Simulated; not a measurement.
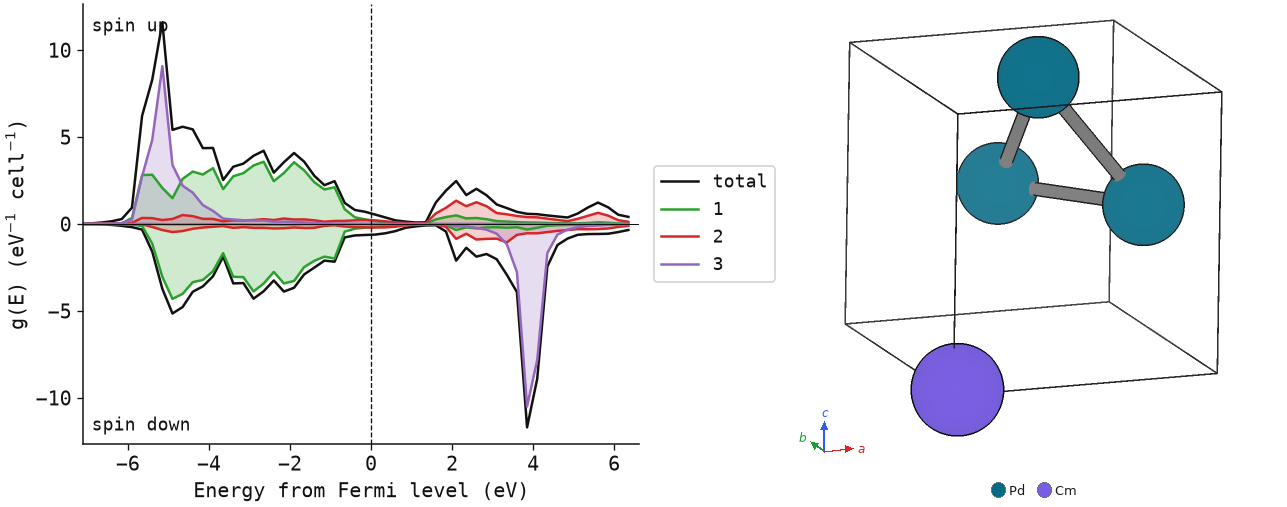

Density of states, beside the structure. Energies are counted from the Fermi level. The partial curves are projected on Löwdin-orthogonalised atomic shells. Spin-down states are drawn negative.

The material is CmPd₃, space group P1, 4 atoms in the cell, a distorted cell.

Method: DFT with r2SCAN, PAW plane waves, U = 4.23 eV, J = 0.71 eV on Cm f, spin-polarised, 4×5×5 k mesh, 500 eV cutoff, Fermi-Dirac smearing of 0.064 eV.

Question: The numbered curves are projections. Which is which? The candidates: Cm 5f, Cm 6d, Pd 4d.

Answer: 1 is Pd 4d; 2 is Cm 6d; 3 is Cm 5f.

Question: Metal or insulator, and how many states lie at the Fermi level?

Answer: It is a metal. The density of states at the Fermi level is about 1.2 per eV and cell (mean within 0.25 eV), or 0.31 per atom.

This magnetic state lies 16 meV an atom above the lowest one found. The atoms aren't at rest in this cell (largest force 3.8 eV/Å), so the relaxed material can differ. The cell is at 19 GPa in this functional. Spin-orbit coupling is left out, which matters for Cm.

Time and hardware: the run behind this (4 atoms in its input) took 2.5 min of wall time on one thread (processor not recorded). The program was a development build.
